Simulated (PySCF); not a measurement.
Run report: BSiClO, geometry relaxation

The run: geometry relaxation of BSiClO. Method and program: RKS PBE-D4/def2-SVP, density fitting (PySCF 2.14.0).

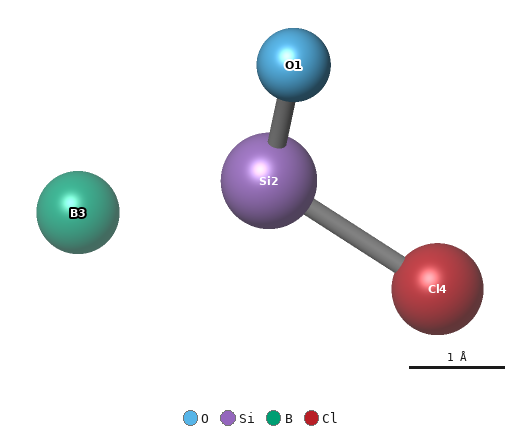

Fig. 1: The input geometry (ball-and-stick view, seen at a tilt; atoms are numbered from 1 in the order of the input). Bond lengths as drawn: Cl–Si 2.13 Å and O–Si 1.52 Å.

**Summary**

- outcome: converged
- total energy: −23103.1303 eV
- largest force (length of the vector) at the end: 0.022 eV/Å
- hardware: 2 threads of AMD EPYC, 23 GiB of memory available, shared host
- wall time: 1.9 min (CPU time 3.7 min)
- peak memory: 0.65 GiB

**Input file**
```python
import json, numpy as np
from pyscf import gto, scf, dft, mp, cc
EV, BOHR = 27.211386245988, 0.529177210903
mol = gto.M(atom="""
O 1.530131 -0.440850 1.742077
Si 0.815210 0.443498 0.732926
B -0.720446 -0.422930 -0.624086
Cl 1.409352 2.479075 0.933725
""", basis="def2-svp", charge=0, spin=0, max_memory=4335, verbose=0)
def mean_field(mol, dm=None):
    mf = dft.RKS(mol, xc="pbe").density_fit()
    mf.conv_tol = 1e-9; mf.grids.level = 4
    mf.kernel(dm0=dm)
    if not mf.converged: mf = mf.newton().run(mf.mo_coeff, mf.mo_occ)
    assert mf.converged
    return mf
def d4(mol):
    from pyscf.dispersion.dftd4 import DFTD4Dispersion
    real = gto.M(atom=[(mol.atom_pure_symbol(i), mol.atom_coord(i)) for i in range(4)], unit='B', charge=mol.charge, spin=None, basis='def2-svp', verbose=0)
    r = DFTD4Dispersion(real, xc="pbe", atm=True).get_dispersion(grad=True); return r["energy"], r["gradient"]
def energy_and_gradient(mol, dm=None):
    mf = mean_field(mol, dm); e, g = d4(mol)
    return mf, (mf.e_tot + e) * EV, (mf.nuc_grad_method().kernel()[:4] + g) * EV / BOHR
out = {}
# rational-function steps on a BFGS-updated Hessian; the first Hessian (eV/A^2) comes from GFN2-xTB
H = np.load("h0.npy"); x = mol.atom_coords(unit="A").ravel(); dm = old = None; trust = 0.2; steps = []
for it in range(90):
    mol.set_geom_(x.reshape(-1, 3), unit="A"); mf, e, g = energy_and_gradient(mol, dm); g = g.ravel(); dm = mf.make_rdm1()
    print(f"relax step {it + 1}: E = {e:.6f} eV, largest force component {abs(g).max():.4f} eV/A", flush=True); steps.append([e, x.reshape(-1, 3).tolist(), (-g).reshape(-1, 3).tolist()])
    if abs(g).max() < 0.03: out['converged'] = True; break
    if old is not None:
        s, z = x - old[0], g - old[1]
        if s @ z > 1e-8: H = H + np.outer(z, z) / (s @ z) - np.outer(H @ s, H @ s) / (s @ H @ s)
        trust = max(0.03, trust / 2) if e > old[2] + 1e-4 else min(0.35, trust * 1.3)
    w, V = np.linalg.eigh(H); w = np.maximum(abs(w), 0.08); f = V.T @ g; M = np.diag(np.append(w, 0.0)); M[-1, :-1] = M[:-1, -1] = f
    dx = V @ (-f / (w - np.linalg.eigvalsh(M)[0])); big = np.linalg.norm(dx.reshape(-1, 3), axis=1).max(); dx *= min(1, trust / big)
    old = (x, g, e); x = x + dx
out.update(energy=e, forces=steps[-1][2], positions=steps[-1][1], steps=steps)
out['s2'] = mf.spin_square()[0]; out['nelec'] = mol.nelec
print(f"Total energy {out['energy']:.6f} eV, <S^2> {out['s2']:.4f}")
json.dump(out, open("out.json", "w"), default=float)
```

Launched with:
```bash
OMP_NUM_THREADS=2 python run.py
```

**Log**
```
relax step 1: E = -23099.396494 eV, largest force component 2.1606 eV/A
relax step 2: E = -23099.580665 eV, largest force component 0.7536 eV/A
relax step 3: E = -23099.588980 eV, largest force component 0.5542 eV/A
relax step 4: E = -23099.613029 eV, largest force component 0.2391 eV/A
relax step 5: E = -23099.624243 eV, largest force component 0.6924 eV/A
relax step 6: E = -23099.681313 eV, largest force component 0.7993 eV/A
relax step 7: E = -23099.826213 eV, largest force component 1.6503 eV/A
relax step 8: E = -23100.107595 eV, largest force component 1.2754 eV/A
relax step 9: E = -23100.808924 eV, largest force component 5.5287 eV/A
relax step 10: E = -23100.029849 eV, largest force component 16.5657 eV/A
relax step 11: E = -23101.269520 eV, largest force component 11.4734 eV/A
relax step 12: E = -23101.496258 eV, largest force component 7.8382 eV/A
relax step 13: E = -23101.975260 eV, largest force component 3.5704 eV/A
relax step 14: E = -23102.341422 eV, largest force component 3.1561 eV/A
relax step 15: E = -23102.504464 eV, largest force component 3.9797 eV/A
relax step 16: E = -23102.560714 eV, largest force component 5.2341 eV/A
relax step 17: E = -23102.618245 eV, largest force component 2.6498 eV/A
relax step 18: E = -23102.937312 eV, largest force component 2.4229 eV/A
relax step 19: E = -23103.004355 eV, largest force component 0.9781 eV/A
relax step 20: E = -23102.885867 eV, largest force component 2.7384 eV/A
relax step 21: E = -23103.020252 eV, largest force component 1.2507 eV/A
relax step 22: E = -23103.020681 eV, largest force component 0.7202 eV/A
relax step 23: E = -23103.066097 eV, largest force component 0.4978 eV/A
relax step 24: E = -23103.073243 eV, largest force component 0.9578 eV/A
relax step 25: E = -23103.084234 eV, largest force component 0.2585 eV/A
relax step 26: E = -23103.092818 eV, largest force component 0.2954 eV/A
relax step 27: E = -23103.102486 eV, largest force component 0.6277 eV/A
relax step 28: E = -23103.110535 eV, largest force component 0.3541 eV/A
relax step 29: E = -23103.118309 eV, largest force component 0.4979 eV/A
relax step 30: E = -23103.121557 eV, largest force component 0.2883 eV/A
relax step 31: E = -23103.125150 eV, largest force component 0.4189 eV/A
relax step 32: E = -23103.126760 eV, largest force component 0.0857 eV/A
relax step 33: E = -23103.128089 eV, largest force component 0.1064 eV/A
relax step 34: E = -23103.128060 eV, largest force component 0.2975 eV/A
relax step 35: E = -23103.129225 eV, largest force component 0.1001 eV/A
relax step 36: E = -23103.129573 eV, largest force component 0.0782 eV/A
relax step 37: E = -23103.130180 eV, largest force component 0.0513 eV/A
relax step 38: E = -23103.130312 eV, largest force component 0.0182 eV/A
```

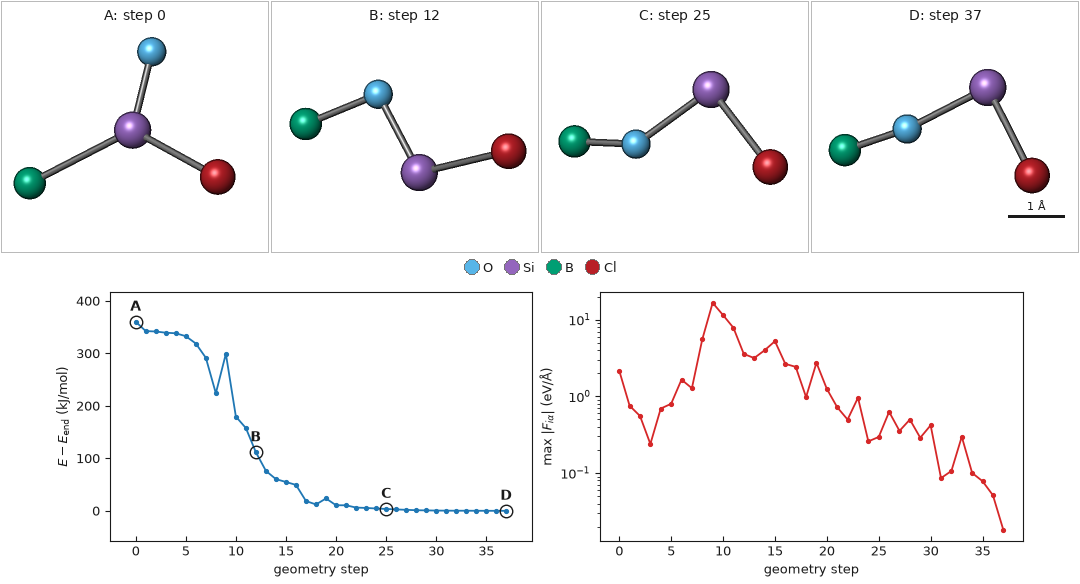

Fig. 2: Frames of the relaxation (ball-and-stick view, seen at a tilt) above the curves, on which the letters mark them (the first geometry is step 0 here and step 1 in the log).

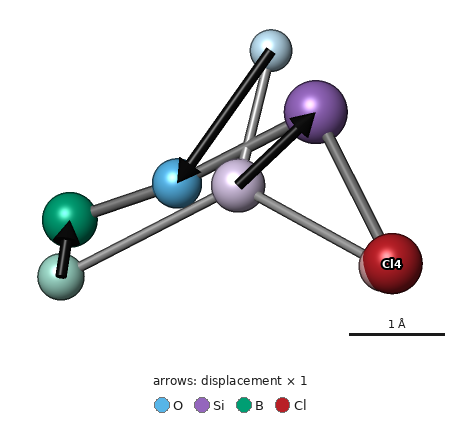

Fig. 3: Start (faint) and end (solid) with the displacements as black arrows, at true length (ball-and-stick view, seen at a tilt). The two geometries are laid on each other by the best rigid fit. After 37 geometry steps the energy has fallen by 360.3 kJ/mol. Largest force component: 2.2 eV/Å at the start, 0.018 eV/Å at the end. O1 moves most after the best rigid fit: 1.71 Å. Largest moves by element: O 1.71 Å, Si 1.13 Å, B 0.64 Å, Cl 0.09 Å. Distances before and after: O1–B3 3.266 → 1.305 Å, Si2–B3 2.225 → 3.027 Å, O1–Si2 1.520 → 1.732 Å, Si2–Cl4 2.130 → 2.096 Å. New bonds form: O1–B3 (3.27 → 1.31 Å). Bonds break: Si2–B3 (2.22 → 3.03 Å). Among the angles that change: O1–Si2–Cl4 111.2° → 99.2°. (Atoms are counted from 1 in the order of the input.)

```
Total energy -23103.130312 eV, <S^2> 0.0000
```

**Trajectory as extended XYZ (Å, eV, eV/Å), 38 frames, from step=1 to step=38**
```
4
Properties=species:S:1:pos:R:3:forces:R:3 step=1 energy=-23099.39649
O     1.5301   -0.4409    1.7421    0.7406  -1.9322   1.2726
Si    0.8152    0.4435    0.7329   -0.5411   2.1606  -1.0595
B    -0.7204   -0.4229   -0.6241    0.2448   0.1194   0.2146
Cl    1.4094    2.4791    0.9337   -0.4441  -0.3486  -0.4271
4
Properties=species:S:1:pos:R:3:forces:R:3 step=2 energy=-23099.58067
O     1.4714   -0.5803    1.7099   -0.2718   0.1927  -0.3469
Si    0.8453    0.5057    0.7593    0.2357  -0.7536   0.4321
B    -0.6123   -0.3527   -0.5291   -0.1252  -0.1703  -0.0903
Cl    1.3302    2.4845    0.8458    0.1616   0.7313   0.0053
4
Properties=species:S:1:pos:R:3:forces:R:3 step=3 energy=-23099.58898
O     1.5254   -0.4913    1.7699    0.0294  -0.0225   0.0335
Si    0.8662    0.5215    0.7811   -0.2267   0.4545  -0.3245
B    -0.5795   -0.5852   -0.4444    0.2427   0.1244   0.2165
Cl    1.2242    2.6121    0.6808   -0.0458  -0.5542   0.0730
4
Properties=species:S:1:pos:R:3:forces:R:3 step=4 energy=-23099.61303
O     1.4690   -0.5512    1.7071   -0.1439   0.0842  -0.1785
Si    0.8440    0.5275    0.7550    0.2215   0.2391   0.1906
B    -0.5787   -0.4798   -0.4639   -0.0660  -0.1568  -0.0318
Cl    1.3010    2.5698    0.7830   -0.0109  -0.1663   0.0202
4
Properties=species:S:1:pos:R:3:forces:R:3 step=5 energy=-23099.62424
O     1.4481   -0.5434    1.6610   -0.2049   0.2017  -0.2695
Si    0.8414    0.5798    0.7395   -0.1212  -0.6924   0.0455
B    -0.5720   -0.5358   -0.4439    0.1708   0.0067   0.1697
Cl    1.3224    2.5723    0.8248    0.1541   0.4833   0.0536
4
Properties=species:S:1:pos:R:3:forces:R:3 step=6 energy=-23099.68131
O     1.3871   -0.5003    1.5910   -0.1798   0.0358  -0.1987
Si    0.8116    0.6609    0.6926   -0.4131  -0.7993  -0.2433
B    -0.4954   -0.7137   -0.3295    0.3619   0.1414   0.3374
Cl    1.3341    2.6305    0.8227    0.2291   0.6235   0.1027
4
Properties=species:S:1:pos:R:3:forces:R:3 step=7 energy=-23099.82621
O     1.2207   -0.5860    1.4308   -0.8218   1.3424  -1.1804
Si    0.7703    0.7680    0.6272   -0.0544  -1.6503   0.3470
B    -0.4420   -0.7649   -0.2536    0.6544   0.1541   0.6358
Cl    1.4879    2.6724    0.9679    0.2203   0.1551   0.1959
4
Properties=species:S:1:pos:R:3:forces:R:3 step=8 energy=-23100.10760
O     1.1281   -0.4541    1.3409   -0.6217  -0.4859  -0.5413
Si    0.7101    0.8783    0.5389   -1.1537  -1.1174  -0.9674
B    -0.3124   -1.0314   -0.0675    1.2754   0.9766   1.1206
Cl    1.5125    2.6993    0.9601    0.4999   0.6276   0.3868
4
Properties=species:S:1:pos:R:3:forces:R:3 step=9 energy=-23100.80892
O     0.9460   -0.3153    1.1448   -0.4326  -5.5287   1.0208
Si    0.5950    0.9851    0.3848   -1.7727   3.7759  -3.0613
B    -0.1347   -1.2271    0.1620    1.9229   1.7518   1.7174
Cl    1.6329    2.6490    1.0819    0.2838   0.0015   0.3221
4
Properties=species:S:1:pos:R:3:forces:R:3 step=10 energy=-23100.02985
O     0.7245   -0.2355    0.9161    6.5934  -8.5755  10.9812
Si    0.4702    0.9785    0.2270   -2.3578  16.5657  -8.0096
B     0.1086   -1.1391    0.3977   -3.7567  -7.0807  -2.6974
Cl    1.7350    2.4885    1.2315   -0.4783  -0.9103  -0.2736
4
Properties=species:S:1:pos:R:3:forces:R:3 step=11 energy=-23101.26952
O     0.7320   -0.1938    0.9493    0.8274 -11.4734   4.6188
Si    0.4720    1.0474    0.2072   -1.2838  11.3295  -5.3914
B     0.0738   -1.3095    0.3789    1.1067   1.0755   1.2229
Cl    1.7605    2.5484    1.2367   -0.6505  -0.9326  -0.4495
4
Properties=species:S:1:pos:R:3:forces:R:3 step=12 energy=-23101.49626
O     0.6944   -0.2251    1.1652   -0.0823  -7.8382   3.3080
Si    0.5467    0.9843    0.2602   -0.8917   7.1391  -5.2199
B     0.0662   -1.2439    0.3352    0.9931   1.0882   1.6626
Cl    1.7302    2.5779    1.0132   -0.0184  -0.3900   0.2503
4
Properties=species:S:1:pos:R:3:forces:R:3 step=13 energy=-23101.97526
O     0.5327   -0.1740    1.3454   -0.7866  -3.5704  -1.5030
Si    0.7019    0.9817    0.1122   -0.4409   0.1957  -1.7102
B     0.1592   -1.4217    0.5525    0.9449   3.1356   2.4568
Cl    1.6412    2.7071    0.7635    0.2830   0.2392   0.7553
4
Properties=species:S:1:pos:R:3:forces:R:3 step=14 energy=-23102.34142
O     0.6645   -0.2475    1.2131   -2.2636  -2.6278  -1.9759
Si    0.8815    0.9486   -0.0904    0.4065   0.7864   0.6916
B    -0.1279   -1.4024    0.7517    2.3158   3.1561   1.6205
Cl    1.6166    2.7945    0.8986   -0.4584  -1.3153  -0.3364
4
Properties=species:S:1:pos:R:3:forces:R:3 step=15 energy=-23102.50446
O     0.5299   -0.2001    1.0466    0.8004  -0.1574   2.2463
Si    0.6268    0.9952   -0.0597    1.2015   3.9797  -1.6657
B    -0.0198   -1.3304    0.8448   -0.9548  -2.2928   0.0388
Cl    1.9005    2.6289    0.9460   -1.0478  -1.5286  -0.6188
4
Properties=species:S:1:pos:R:3:forces:R:3 step=16 energy=-23102.56071
O     0.5704   -0.1366    1.0012   -1.3207  -5.2341   2.3416
Si    0.6783    1.0361   -0.1173    0.1022   2.2300  -2.3889
B     0.0726   -1.4873    1.1437    1.3020   3.3839  -0.1807
Cl    1.7147    2.6806    0.7492   -0.0844  -0.3785   0.2278
4
Properties=species:S:1:pos:R:3:forces:R:3 step=17 energy=-23102.61825
O     0.4886   -0.1505    1.3141   -0.6507  -1.4412  -2.4107
Si    0.9931    0.9454   -0.2406   -0.6003  -1.3952   1.2562
B    -0.0580   -1.3698    0.9888    1.1916   2.6498   0.8509
Cl    1.6116    2.6678    0.7144    0.0602   0.1867   0.3039
4
Properties=species:S:1:pos:R:3:forces:R:3 step=18 energy=-23102.93731
O     0.5414   -0.1730    1.1543    0.9404   2.4229  -0.3103
Si    0.8749    0.9405   -0.2281    0.1710   0.3589   0.6324
B     0.0620   -1.3309    0.9934   -0.8663  -2.1435  -0.0617
Cl    1.5568    2.6560    0.8563   -0.2453  -0.6378  -0.2604
4
Properties=species:S:1:pos:R:3:forces:R:3 step=19 energy=-23103.00436
O     0.5675   -0.1519    1.1185   -0.1991  -0.5122   0.2626
Si    0.8105    0.9687   -0.1782   -0.1420   0.0140  -0.9781
B     0.0276   -1.3539    1.0954    0.1652   0.2505   0.2538
Cl    1.6272    2.6303    0.7411    0.1752   0.2476   0.4618
4
Properties=species:S:1:pos:R:3:forces:R:3 step=20 energy=-23102.88587
O     0.5762   -0.1316    1.0099   -0.8149  -2.7384  -0.1712
Si    0.8312    1.0057   -0.2676    0.4291   1.2183   0.8051
B     0.1869   -1.4564    1.0047    0.7106   2.3876   0.1753
Cl    1.4364    2.6756    1.0311   -0.3246  -0.8674  -0.8086
4
Properties=species:S:1:pos:R:3:forces:R:3 step=21 energy=-23103.02025
O     0.5468   -0.1366    1.0588   -0.4754  -1.2451  -0.3388
Si    0.8366    0.9867   -0.2618    0.2529   0.5458   0.5818
B     0.0949   -1.3992    1.0767    0.4610   1.2507   0.1465
Cl    1.5514    2.6418    0.9036   -0.2385  -0.5505  -0.3895
4
Properties=species:S:1:pos:R:3:forces:R:3 step=22 energy=-23103.02068
O     0.6344   -0.1522    1.0764   -0.0415  -0.1918   0.3797
Si    0.8654    0.9561   -0.2159    0.1605   0.6461  -0.7202
B     0.2000   -1.3760    1.0139   -0.1447  -0.5251   0.2417
Cl    1.3255    2.6663    0.8943    0.0252   0.0707   0.0990
4
Properties=species:S:1:pos:R:3:forces:R:3 step=23 energy=-23103.06610
O     0.5251   -0.1240    1.0855   -0.0326  -0.0294  -0.4119
Si    0.8531    0.9691   -0.2760   -0.1955  -0.4978   0.0471
B     0.0727   -1.3480    1.2231    0.1009   0.2547   0.1068
Cl    1.5794    2.6065    0.7586    0.1268   0.2735   0.2571
4
Properties=species:S:1:pos:R:3:forces:R:3 step=24 energy=-23103.07324
O     0.4920   -0.1164    1.0445   -0.3066  -0.7601  -0.1643
Si    0.8106    0.9882   -0.2896    0.0588   0.0440   0.3095
B     0.0222   -1.3406    1.2744    0.3728   0.9578  -0.0711
Cl    1.7048    2.5843    0.7649   -0.1247  -0.2414  -0.0743
4
Properties=species:S:1:pos:R:3:forces:R:3 step=25 energy=-23103.08423
O     0.5270   -0.1250    1.0374   -0.0587  -0.1180  -0.1410
Si    0.8253    0.9807   -0.2825    0.1138   0.2585   0.0986
B     0.0706   -1.3387    1.2148    0.0264   0.0362   0.1321
Cl    1.6045    2.6008    0.8192   -0.0818  -0.1758  -0.0901
4
Properties=species:S:1:pos:R:3:forces:R:3 step=26 energy=-23103.09282
O     0.5196   -0.1163    1.0296   -0.1206  -0.2954  -0.0543
Si    0.8219    0.9822   -0.2911    0.0064   0.0456  -0.0865
B     0.0629   -1.3222    1.2748    0.0928   0.2159   0.0774
Cl    1.6219    2.5873    0.7827    0.0216   0.0346   0.0636
4
Properties=species:S:1:pos:R:3:forces:R:3 step=27 energy=-23103.10249
O     0.4833   -0.0988    1.0062   -0.2375  -0.5878   0.0358
Si    0.8091    0.9891   -0.3206   -0.0458  -0.0912   0.0202
B     0.0246   -1.2756    1.3971    0.2492   0.6277  -0.1256
Cl    1.7148    2.5484    0.7344    0.0338   0.0521   0.0685
4
Properties=species:S:1:pos:R:3:forces:R:3 step=28 energy=-23103.11053
O     0.4655   -0.0906    0.9922   -0.1303  -0.3204  -0.0375
Si    0.8015    0.9940   -0.3338   -0.0081  -0.0278   0.0778
B     0.0146   -1.2468    1.4266    0.1402   0.3541  -0.0566
Cl    1.7450    2.5332    0.7279   -0.0021  -0.0052   0.0158
4
Properties=species:S:1:pos:R:3:forces:R:3 step=29 energy=-23103.11831
O     0.4379   -0.0734    0.9516   -0.1946  -0.4979   0.1707
Si    0.7856    1.0033   -0.3614    0.0425   0.0913   0.0016
B     0.0028   -1.1838    1.5098    0.1631   0.4170  -0.1513
Cl    1.7884    2.5008    0.7117   -0.0105  -0.0086  -0.0212
4
Properties=species:S:1:pos:R:3:forces:R:3 step=30 energy=-23103.12156
O     0.4268   -0.0617    0.9346    0.0569   0.1460  -0.1542
Si    0.7908    1.0100   -0.3756    0.0160   0.0679  -0.0763
B     0.0121   -1.1357    1.5345   -0.1142  -0.2883   0.2162
Cl    1.7807    2.4950    0.7134    0.0414   0.0756   0.0141
4
Properties=species:S:1:pos:R:3:forces:R:3 step=31 energy=-23103.12515
O     0.3758   -0.0363    0.9058   -0.1394  -0.3781   0.1720
Si    0.7821    1.0237   -0.4107    0.0143  -0.0125   0.1634
B    -0.0219   -1.0477    1.6491    0.1554   0.4189  -0.2844
Cl    1.8762    2.4574    0.6654   -0.0286  -0.0284  -0.0502
4
Properties=species:S:1:pos:R:3:forces:R:3 step=32 energy=-23103.12676
O     0.3995   -0.0470    0.9231    0.0154   0.0171  -0.0857
Si    0.7863    1.0206   -0.3888    0.0271   0.0493   0.0383
B    -0.0093   -1.0872    1.5945   -0.0252  -0.0485   0.0712
Cl    1.8452    2.4791    0.6845   -0.0163  -0.0175  -0.0234
4
Properties=species:S:1:pos:R:3:forces:R:3 step=33 energy=-23103.12809
O     0.3951   -0.0410    0.9132   -0.0319  -0.1064   0.0170
Si    0.7898    1.0239   -0.3957    0.0056   0.0250  -0.0050
B    -0.0085   -1.0607    1.6237    0.0182   0.0633  -0.0121
Cl    1.8563    2.4731    0.6771    0.0096   0.0181   0.0007
4
Properties=species:S:1:pos:R:3:forces:R:3 step=34 energy=-23103.12806
O     0.3783   -0.0299    0.8983   -0.1007  -0.2893   0.2092
Si    0.7961    1.0306   -0.4069    0.0189   0.0287   0.0414
B    -0.0166   -1.0023    1.6885    0.1123   0.2975  -0.2269
Cl    1.9141    2.4528    0.6594   -0.0291  -0.0373  -0.0232
4
Properties=species:S:1:pos:R:3:forces:R:3 step=35 energy=-23103.12923
O     0.3913   -0.0347    0.9068   -0.0264  -0.1001   0.0390
Si    0.8000    1.0282   -0.3998   -0.0037   0.0073  -0.0022
B    -0.0088   -1.0250    1.6605    0.0267   0.0844  -0.0416
Cl    1.8880    2.4647    0.6694    0.0052   0.0082   0.0057
4
Properties=species:S:1:pos:R:3:forces:R:3 step=36 energy=-23103.12957
O     0.3952   -0.0333    0.9057   -0.0181  -0.0782   0.0336
Si    0.8081    1.0293   -0.3991   -0.0049   0.0071  -0.0125
B    -0.0052   -1.0121    1.6733    0.0180   0.0615  -0.0289
Cl    1.8998    2.4622    0.6709    0.0066   0.0094   0.0086
4
Properties=species:S:1:pos:R:3:forces:R:3 step=37 energy=-23103.13018
O     0.4044   -0.0327    0.9022   -0.0101  -0.0513   0.0358
Si    0.8319    1.0291   -0.3987   -0.0032   0.0029  -0.0016
B     0.0013   -0.9745    1.7129    0.0161   0.0512  -0.0363
Cl    1.9378    2.4495    0.6756   -0.0019  -0.0033   0.0027
4
Properties=species:S:1:pos:R:3:forces:R:3 step=38 energy=-23103.13031
O     0.4120   -0.0357    0.9023    0.0010  -0.0182   0.0131
Si    0.8431    1.0265   -0.3966   -0.0003   0.0064  -0.0049
B     0.0051   -0.9648    1.7241    0.0015   0.0140  -0.0084
Cl    1.9486    2.4441    0.6819   -0.0017  -0.0028   0.0008
```
